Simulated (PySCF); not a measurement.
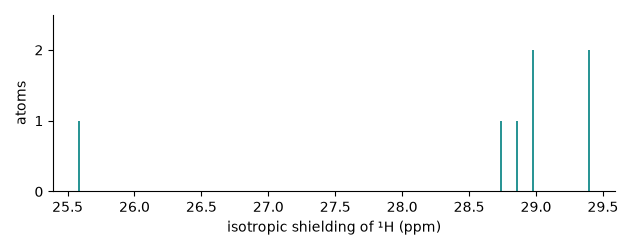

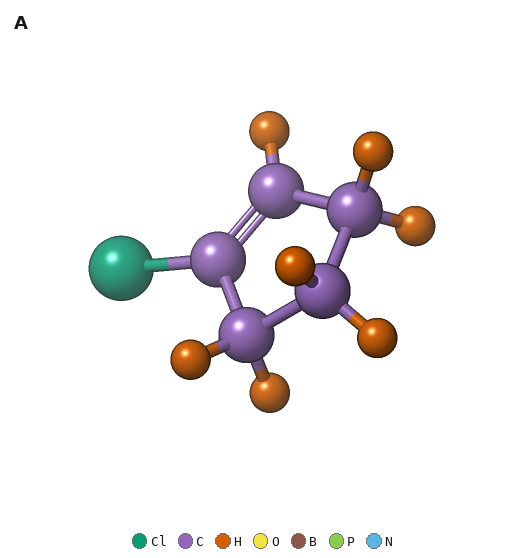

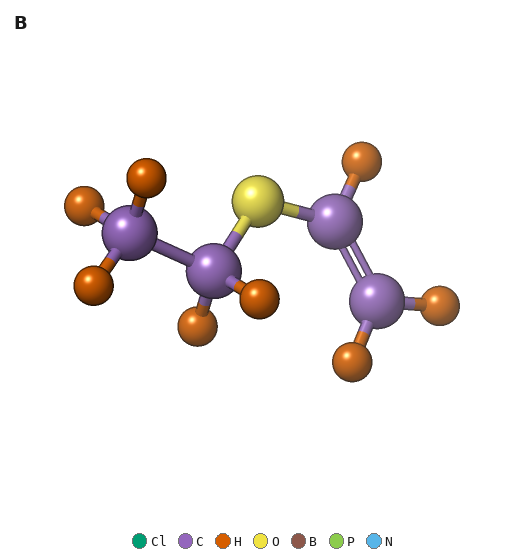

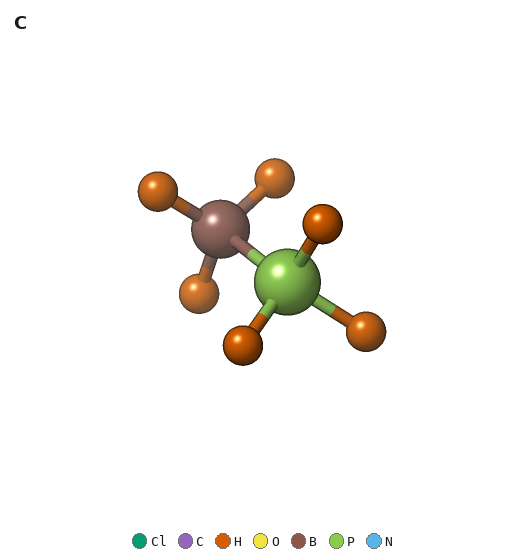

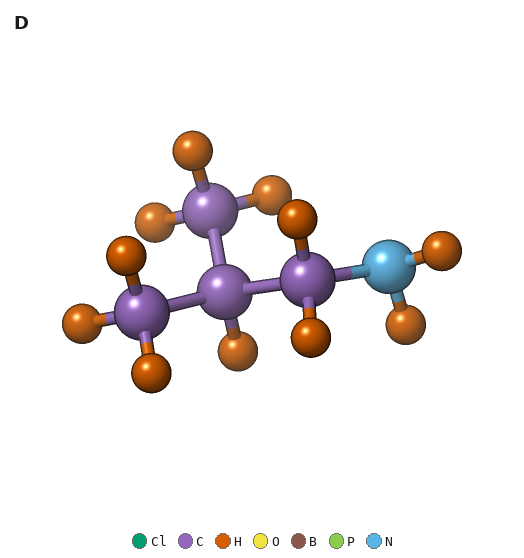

The sticks are computed shieldings of one of the molecules, for one fixed geometry (PBE0-D3(BJ)/def2-SVP) with near-equal lines merged to their mean. Low shielding means a high chemical shift. Method: GIAO B3LYP/pcSseg-2 NMR shielding, non-relativistic, gas phase (PySCF 2.14.0).

Which molecule gives this pattern?

Answer. A, `ClC1=CCCC1`. Its 7 H atoms give lines at 25.58, 28.74, 28.86, 28.98 (2 atoms), 29.40 (2 atoms) ppm.

Cost: 4 timed runs behind this (B3LYP/pcSseg-2 NMR shielding; inputs of 8 to 16 atoms) needed 5.8 to 46 s of wall time each, on one thread (processor not recorded).
